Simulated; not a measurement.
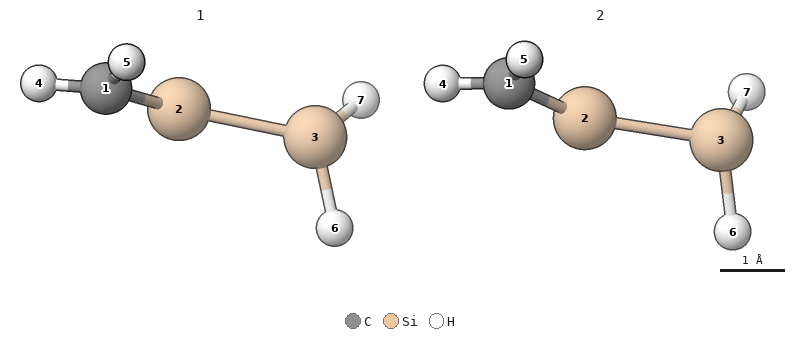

Two geometries of CH$_{4}$Si$_{2}$, drawn at one scale. One is the start of a relaxation, the other its converged end. A ball-and-stick model, seen at a tilt.

Theory: RKS PBE0-D4/def2-TZVP. Set-up: force threshold 0.005 eV/Å; at most 200 steps.

Which of the two is the end point?

Answer. Structure 2 is the relaxed one. The largest move after the best rigid fit is that of H7, 0.26 Å. By element the largest moves are H 0.26 Å, Si 0.24 Å, C 0.11 Å. Near-neighbour distances that change, for instance: C1–Si2 1.763 → 1.699 Å, Si3–H6 1.480 → 1.495 Å, C1–H4 1.079 → 1.084 Å, C1–H5 1.081 → 1.085 Å. Bond angles that change, for instance: Si2–Si3–H7 118.5° → 107.4°, C1–Si2–Si3 138.7° → 146.3°, Si2–Si3–H6 114.0° → 107.3°. Among other motions, groups turn about Si2–Si3 by about 20°. After 6 accepted moves (7 points after the start) the energy has fallen by 2.96 kcal/mol. Largest force component: 1.5 eV/Å at the start, 0.0047 eV/Å at the end. The line search rejected the trial step at point 1 of the run, counted from 0. Cost: 17 s on 2 threads of Arm Neoverse V2, with other jobs on the host.
